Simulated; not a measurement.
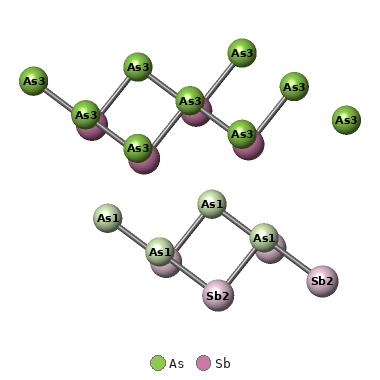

The system is a bilayer of two SbAs sheets of the honeycomb type (4 atoms in the cell); the picture shows the structure at the first grid point; the lower layer is drawn fainter. The upper layer of a bilayer is slid over the lower one; relaxed at each slide: the heights of all atoms; the origin of the map has Sb4 above As1. Places are given modulo a cell vector. The map is drawn in real space over the plane of the slide. Grid: 6 × 6 points; 10 points were computed and 26 follow by symmetry. All energies are given in J/m² relative to the lowest grid point. The relaxed layer distance jumps between some neighbouring points. The calculation used DFT PBE+D3(BJ), scalar-relativistic, plane waves, PAW. Settings: cutoff 420 eV, k-mesh 9×9×1, gaussian smearing 0.05 eV, no spin polarisation.

Its coordinates:

```yaml
crystal:
  lattice:
    - [3.82357, 0.00000, 0.00000]
    - [-1.91179, 3.31131, 0.00000]
    - [0.00000, 0.00000, 20.53896]
  atoms:
    - { symbol: As, position: [0.33333, 0.66665, 0.29315] }
    - { symbol: Sb, position: [0.66667, 0.33334, 0.21910] }
    - { symbol: As, position: [0.99999, 0.00000, 0.55353] }
    - { symbol: Sb, position: [0.33333, 0.66665, 0.47948] }
```

Range: slide of the upper layer along the first cell vector from 0.000 to 0.833; slide of the upper layer along the second cell vector from 0.000 to 0.833.

Question: Predict the map.

Answer: The lowest grid point is at (4/6, 2/6) of the cell vectors. The highest grid point, (0/6, 0/6) of the cell vectors, lies 0.199 J/m² above the lowest. Facing atoms of the upper layer at the lowest point: Sb above a hollow, the As behind them above Sb; at the highest: Sb above As. The relaxed distance between the facing planes is 2.47 Å at the lowest and 3.83 Å at the highest point.

| second ↓, first → | 0/6 | 1/6 | 2/6 | 3/6 | 4/6 | 5/6 |
| --- | --- | --- | --- | --- | --- | --- |
| 5/6 | 0.183 | 0.144 | 0.066 | 0.066 | 0.144 | 0.183 |
| 4/6 | 0.129 | 0.066 | 0.026 | 0.066 | 0.129 | 0.152 |
| 3/6 | 0.069 | 0.066 | 0.066 | 0.069 | 0.079 | 0.079 |
| 2/6 | 0.129 | 0.144 | 0.129 | 0.079 | 0.000 | 0.079 |
| 1/6 | 0.183 | 0.183 | 0.152 | 0.079 | 0.079 | 0.152 |
| 0/6 | 0.199 | 0.183 | 0.129 | 0.069 | 0.129 | 0.183 |

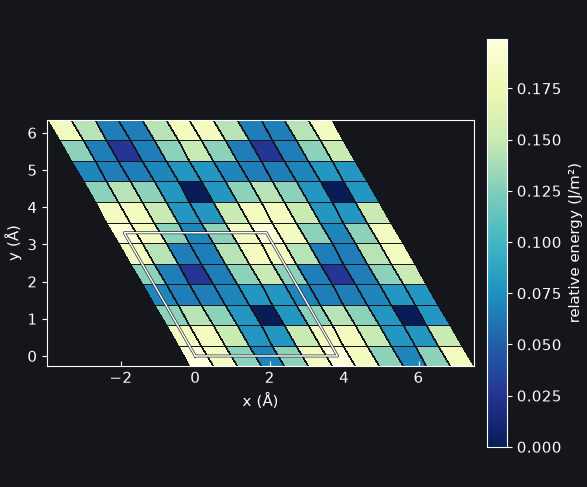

In the figure: one coloured cell a grid point, the outline of one cell of the 2 × 2 shown.

The whole map (10 points run) took 22 min on 1 thread of Arm Neoverse V1, with other jobs on the host.
